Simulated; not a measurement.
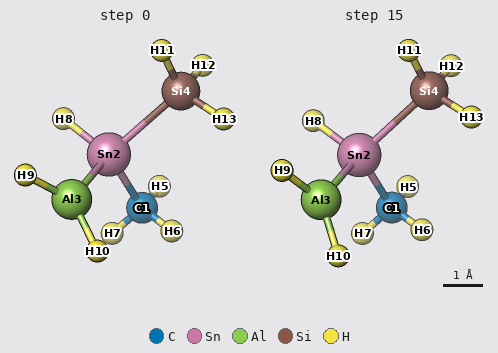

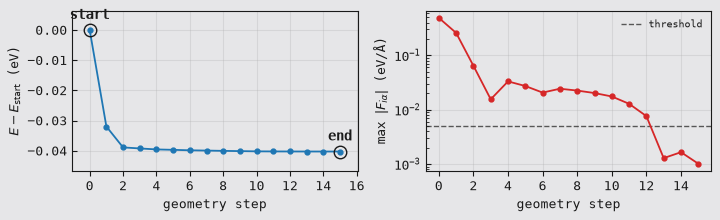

First and last geometry of a relaxation of CH9AlSiSn, with the history of the run. Style: ball-and-stick. Shown from a free direction.

The start comes from PBE-D4/def2-SVP.

Method: RKS PBE0-D4/def2-TZVP.

Input
```yaml
crystal:
  periodic: [false, false, false]
  atoms:
    - {symbol: C, position_ang: [-1.458600, 1.240017, 0.945987]}
    - {symbol: Sn, position_ang: [-0.322019, 0.167045, -0.587331]}
    - {symbol: Al, position_ang: [1.989310, 1.334656, -1.215964]}
    - {symbol: Si, position_ang: [0.107371, -2.220059, 0.346895]}
    - {symbol: H, position_ang: [-2.361360, 0.658078, 1.212032]}
    - {symbol: H, position_ang: [-0.829324, 1.375677, 1.845840]}
    - {symbol: H, position_ang: [-1.763942, 2.231835, 0.561868]}
    - {symbol: H, position_ang: [-1.371490, -0.037891, -1.959530]}
    - {symbol: H, position_ang: [2.641299, 1.173468, -2.674405]}
    - {symbol: H, position_ang: [2.789316, 2.176137, -0.104930]}
    - {symbol: H, position_ang: [0.823552, -3.085298, -0.658010]}
    - {symbol: H, position_ang: [-1.186982, -2.899161, 0.715966]}
    - {symbol: H, position_ang: [0.963270, -2.149105, 1.586381]}
basis:
  gaussian: {orbitals: def2-TZVP}
hamiltonian: {xc: pbe0, dispersion: d4}
relax: {f_tol: 0.005, max_steps: 150}
```

### Read the history and describe the run.

It converged. The atom that moves furthest after the best rigid fit is H10 (0.29 Å). Largest moves by element: H 0.29 Å, Sn 0.04 Å, C 0.03 Å, Si 0.02 Å, Al 0.02 Å. Some distances before and after: C1–Sn2 2.190 → 2.157 Å, Sn2–Si4 2.599 → 2.573 Å, Sn2–H8 1.740 → 1.719 Å, Si4–H11 1.507 → 1.488 Å. The energy falls by 0.040 eV in 15 geometry steps. Largest force component: 0.49 eV/Å at the start, 0.001 eV/Å at the end. The run took of the order of 5 core-minutes on a shared host.

| step | E − E(0), eV | largest force component, eV/Å |
| --- | --- | --- |
| 0 | 0.0000 | 0.4895 |
| 1 | -0.0320 | 0.2588 |
| 2 | -0.0389 | 0.0642 |
| 3 | -0.0392 | 0.0155 |
| 4 | -0.0396 | 0.0332 |
| 5 | -0.0397 | 0.0273 |
| 6 | -0.0399 | 0.0207 |
| 7 | -0.0399 | 0.0243 |
| 8 | -0.0400 | 0.0225 |
| 9 | -0.0401 | 0.0202 |
| 10 | -0.0402 | 0.0175 |
| 11 | -0.0402 | 0.0128 |
| 12 | -0.0402 | 0.0076 |
| 13 | -0.0403 | 0.0013 |
| 14 | -0.0403 | 0.0017 |
| 15 | -0.0403 | 0.0010 |
